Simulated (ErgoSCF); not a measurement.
# AgF (SMILES [F][Ag]), run twice

Wanted: the energy of AgF, HF/STO-3G.

Program for the calculation: ErgoSCF 3.8.

**1. The system as given**

The species is AgF (2 atoms), meant as a singlet with charge 0. SMILES: `[F][Ag]`. The shape is that of a PBE0-D4/def2-TZVP optimisation.

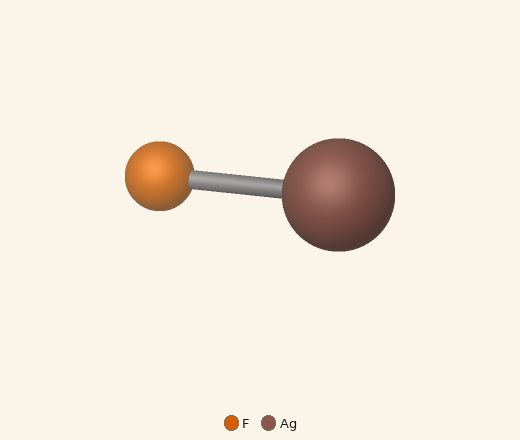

Viewed from a chosen angle; fluorine orange, silver brown.

**2. The input as first written**

geom.xyz

```xyz
2
AgF
F      0.860000    -0.334300     0.425600
Ag    -0.830500     0.274100    -0.421500
```

Started as:

```
ergo -m geom.xyz -e 'set_nthreads("env")' -e 'mat.sparse_threshold = 1e-05' -e 'charge = 0' -e 'use_6_d_functions = 1' -e 'scf.max_number_of_iterations = 80' -e 'basis = "STO-3G"' -e 'scf.output_mulliken_pop = 1' -e 'scf.max_no_of_diis_matrices = 2' -e 'tmpdir = "."' -e 'run "HF"'
```

The log of the run:

```text
INMA ERGO version 3.8
[... 19 lines left out ...]
INDE PURIFICATION CONVERGED after 49 iterations
[... 15 lines left out ...]
INDE PURIFICATION CONVERGED after 49 iterations
[... 15 lines left out ...]
INDE PURIFICATION CONVERGED after 46 iterations
[... 15 lines left out ...]
INDE PURIFICATION CONVERGED after 46 iterations
[... 15 lines left out ...]
INDE PURIFICATION CONVERGED after 46 iterations
[... 18 lines left out ...]
INDE PURIFICATION CONVERGED after 46 iterations
[... 19 lines left out ...]
INDE PURIFICATION CONVERGED after 46 iterations
[... 19 lines left out ...]
INDE PURIFICATION CONVERGED after 46 iterations
[... 19 lines left out ...]
INDE PURIFICATION CONVERGED after 46 iterations
[... 19 lines left out ...]
INDE PURIFICATION CONVERGED after 46 iterations
[... 9 lines left out ...]
INSC SCF: dipole_moment_z [atomic units] =      -0.41017610
[... 3 lines left out ...]
INSC Sum of Mulliken atomic charges:      -0.0000000
```

Wall time 21 s (1 thread of AMD EPYC 7B13 (Zen 3), shared host); peak memory 0.26 GiB.

**3. Reading the log**

The run stopped without converging.

The sound input differs in these keys, not all of which need be the cause: diis vectors default in place of 2; sparse threshold default in place of 1e-05. These settings are changed for another try.

**4. Second attempt**

molecule.xyz

```xyz
2
AgF
F      0.860000    -0.334300     0.425600
Ag    -0.830500     0.274100    -0.421500
```

Started as:

```
ergo -m molecule.xyz -e 'set_nthreads(1)' -e 'scf.max_number_of_iterations = 80' -e 'basis = "STO-3G"' -e 'spin_polarization = 0' -e 'tmpdir = "."' -e 'use_6_d_functions = 1' -e 'scf.output_mulliken_pop = 1' -e 'run "HF"'
```

The log of the run:

```text
[...]
INMA  use_6_d_functions := 1
[...]
INSC Energy   1 =      -5266.13511708204
[...]
INDE PURIFICATION CONVERGED after 49 iterations
[...]
INDE PURIFICATION CONVERGED after 58 iterations
[...]
INDE PURIFICATION CONVERGED after 46 iterations
[...]
INDE PURIFICATION CONVERGED after 46 iterations
[...]
INDE E(LUMO) - E(HOMO) <=          0.48614827042 =         13.22876842232 eV
[...]
INSC Energy  18 =      -5247.59676704034  ( diff     -0.000000000110958 )
[...]
RESC CONVERGED after  18 iterations.
RESC FINAL ENERGY:      -5247.59676704034
[...]
INSC SCF: dipole_moment_x [atomic units] =      -0.81856743
INSC SCF: dipole_moment_y [atomic units] =       0.29459672
INSC SCF: dipole_moment_z [atomic units] =      -0.41017906
[...]
```

Wall time 5.1 s (1 thread of AMD EPYC 7B13 (Zen 3), shared host); peak memory 0.26 GiB.

**5. What came out**

Level: HF/STO-3G.

| quantity | value |
| --- | --- |
| total energy | -5247.59677 Eh |
| dipole moment | 2.44 D |

In words: Relativity is left out although the molecule holds a heavy atom.
